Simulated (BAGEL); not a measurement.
# BH2O (SMILES B[O]): ROHF/6-31G(d) (density fitting with qzvpp-jkfit, spherical functions)

What is the energy change on altering one bond length of BH2O at ROHF/6-31G* (density fitting with qzvpp-jkfit, spherical functions)? 

The calculation is run with BAGEL 1.2.2.

20 further runs of the same task are left out: 2 that didn't finish, 18 set aside as unsound or not needed.

### Step 1. The system as given

BH2O has 4 atoms, charge 0, and is taken as a doublet. SMILES: `B[O]`. Geometry: relaxed at PBE0-D4/def2-TZVP.

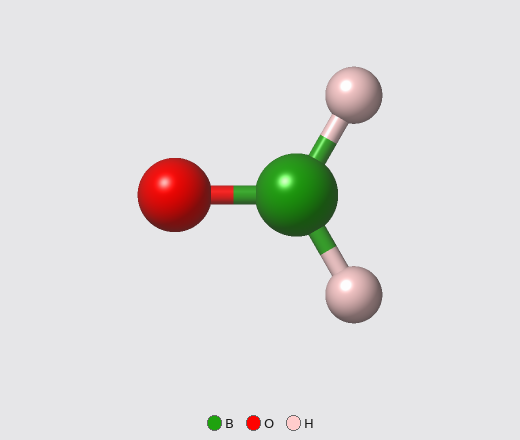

Viewed from a chosen angle; boron green, oxygen red, hydrogen pink.

### Step 2. The energy at ROHF/6-31G(d) (density fitting with qzvpp-jkfit, spherical functions)

File job.json:

```json
{ "bagel" : [

{
  "title" : "molecule",
  "basis" : "6-31gs.json",
  "df_basis" : "qzvpp-jkfit",
  "angstrom" : true,
  "geometry" : [
    { "atom" : "B", "xyz" : [   -0.001100,   -0.010300,   -0.015100 ] },
    { "atom" : "O", "xyz" : [    1.025300,   -0.340800,    0.676900 ] },
    { "atom" : "H", "xyz" : [   -1.052600,   -0.587700,    0.151600 ] },
    { "atom" : "H", "xyz" : [    0.083900,    0.878500,   -0.833600 ] }
  ]
},
{ "title" : "rohf", "nopen" : 1 },
{ "title" : "print", "file" : "orbitals.molden", "orbitals" : true }

]}
```

The basis set 6-31G* is read from a file made from the Basis Set Exchange's data (not shown).

Run with:

```bash
BAGEL_NUM_THREADS=1 BAGEL job.json > job.out
```

Standard output:

```text
* using 1 threads per process

  ===============================================================
  ===============================================================

  *** Geometry ***

  { "atom" : "B", "xyz" : [     -0.002079,     -0.019464,     -0.028535 ] },
  { "atom" : "O", "xyz" : [      1.937536,     -0.644019,      1.279156 ] },
  { "atom" : "H", "xyz" : [     -1.989126,     -1.110592,      0.286482 ] },
  { "atom" : "H", "xyz" : [      0.158548,      1.660124,     -1.575276 ] },

  Number of auxiliary basis functions:      188

  Since a DF basis is specified, we compute 2- and 3-index integrals:
    o Being stored without compression. Storage requirement is 0.002 GB

  Number of basis functions:       32
  Number of electrons      :       15

    * METHOD: MOLECULE                             0.02

  *** Open-shell HF ***

  === Nuclear Repulsion ===
    25.0661859151

      * DIIS with orbital gradients will be used.

  === ROHF iteration (6-31gs.json) ===
      0       -100.38451327          0.10780390           0.00
      1       -100.41209319          0.11817336           0.00
      2       -100.46642025          0.09946836           0.00
      3       -100.66563951          0.01270909           0.00
      4       -100.68125261          0.00869779           0.00
      5       -100.69052531          0.00456838           0.00
      6       -100.69405252          0.00077006           0.00
      7       -100.69375076          0.00021907           0.00
      8       -100.69385830          0.00005844           0.00
      9       -100.69386523          0.00001449           0.00
     10       -100.69386085          0.00000453           0.00
     11       -100.69386206          0.00000103           0.00
     12       -100.69386255          0.00000041           0.00
     13       -100.69386250          0.00000010           0.00
     14       -100.69386244          0.00000006           0.00
     15       -100.69386245          0.00000004           0.00
     16       -100.69386246          0.00000002           0.00
     17       -100.69386245          0.00000001           0.00
    * SCF iteration converged.

    * S^2 (ROHF) is 0.7500

    * Permanent dipole moment:
           (    0.269519,    -0.086695,     0.181622) a.u.

    * METHOD: ROHF                                 0.07

    * METHOD: PRINT                                0.00

  ===============================================================
```

It took 0.38 s on 1 thread of Intel Xeon 6975P-C (Granite Rapids), shared host; peak memory 0.078 GiB.

### Step 3. The distorted shape at the same level

File calc.json:

```json
{ "bagel" : [

{
  "title" : "molecule",
  "basis" : "6-31gs.json",
  "df_basis" : "qzvpp-jkfit",
  "angstrom" : true,
  "geometry" : [
    { "atom" : "B", "xyz" : [       0.524656,       0.278404,      -0.098451 ] },
    { "atom" : "O", "xyz" : [       1.551056,      -0.052096,       0.593549 ] },
    { "atom" : "H", "xyz" : [      -1.052600,      -0.587700,       0.151600 ] },
    { "atom" : "H", "xyz" : [       0.609656,       1.167204,      -0.916951 ] }
  ]
},

{
  "title" : "rohf",
  "nopen" : 1
},

{
  "title" : "print",
  "file" : "orbitals.molden",
  "orbitals" : true
}

]}
```

The basis set 6-31G* is read from a file made from the Basis Set Exchange's data (not shown).

Run with:

```bash
BAGEL_NUM_THREADS=1 BAGEL calc.json > calc.out
```

Standard output:

```text
* using 1 threads per process

  ===============================================================
  ===============================================================

  *** Geometry ***

  { "atom" : "B", "xyz" : [      0.991456,      0.526107,     -0.186045 ] },
  { "atom" : "O", "xyz" : [      2.931071,     -0.098447,      1.121645 ] },
  { "atom" : "H", "xyz" : [     -1.989126,     -1.110592,      0.286482 ] },
  { "atom" : "H", "xyz" : [      1.152083,      2.205696,     -1.732786 ] },

  Number of auxiliary basis functions:      188

  Since a DF basis is specified, we compute 2- and 3-index integrals:
    o Being stored without compression. Storage requirement is 0.002 GB

  Number of basis functions:       32
  Number of electrons      :       15

    * METHOD: MOLECULE                             0.02

  *** Open-shell HF ***

  === Nuclear Repulsion ===
    23.8950638882

      * DIIS with orbital gradients will be used.

  === ROHF iteration (6-31gs.json) ===
      0       -100.31105844          0.11215252           0.00
      1       -100.25322516          0.14172563           0.00
      2       -100.28510003          0.12791717           0.00
      3       -100.59641975          0.00501597           0.00
      4       -100.59452162          0.00177345           0.00
      5       -100.59476696          0.00076684           0.00
      6       -100.59484332          0.00040312           0.00
      7       -100.59488893          0.00040208           0.00
      8       -100.59493381          0.00042221           0.00
      9       -100.59501577          0.00034222           0.00
     10       -100.59507945          0.00015619           0.00
     11       -100.59480764          0.00007865           0.00
     12       -100.59481238          0.00003196           0.00
     13       -100.59480720          0.00001811           0.00
     14       -100.59481540          0.00000719           0.00
     15       -100.59481398          0.00000429           0.00
     16       -100.59481359          0.00000343           0.00
     17       -100.59481258          0.00000171           0.00
     18       -100.59481330          0.00000114           0.00
     19       -100.59481348          0.00000049           0.00
     20       -100.59481386          0.00000029           0.00
     21       -100.59481383          0.00000009           0.00
     22       -100.59481377          0.00000004           0.00
     23       -100.59481375          0.00000002           0.00
     24       -100.59481376          0.00000001           0.00
    * SCF iteration converged.

    * S^2 (ROHF) is 0.7500

    * Permanent dipole moment:
           (    0.923555,    -0.216240,     0.545093) a.u.

    * METHOD: ROHF                                 0.11

    * METHOD: PRINT                                0.00

  ===============================================================
```

Run time: 0.46 s. Hardware: 1 thread of Intel Xeon 6975P-C (Granite Rapids), shared host; peak memory 0.078 GiB.

### Step 4. Outcome

Level: ROHF/6-31G* (density fitting with qzvpp-jkfit, spherical functions).

| quantity | value |
| --- | --- |
| first shape: total energy | -100.69386 Eh |
| first shape: dipole moment | 0.85 D |
| first shape: ⟨S²⟩ | 0.750 |
| distorted shape: total energy | -100.59481 Eh |
| distorted shape: dipole moment | 2.78 D |
| distorted shape: ⟨S²⟩ | 0.750 |
| energy change with the B1–H3 bond stretched from 1.211 to 1.817 Å | 2.695 eV |

In words: With the B1–H3 bond stretched from 1.211 to 1.817 Å the energy rises by 2.70 eV (260 kJ/mol). The first shape isn't relaxed at this level, so the change isn't measured from a minimum.
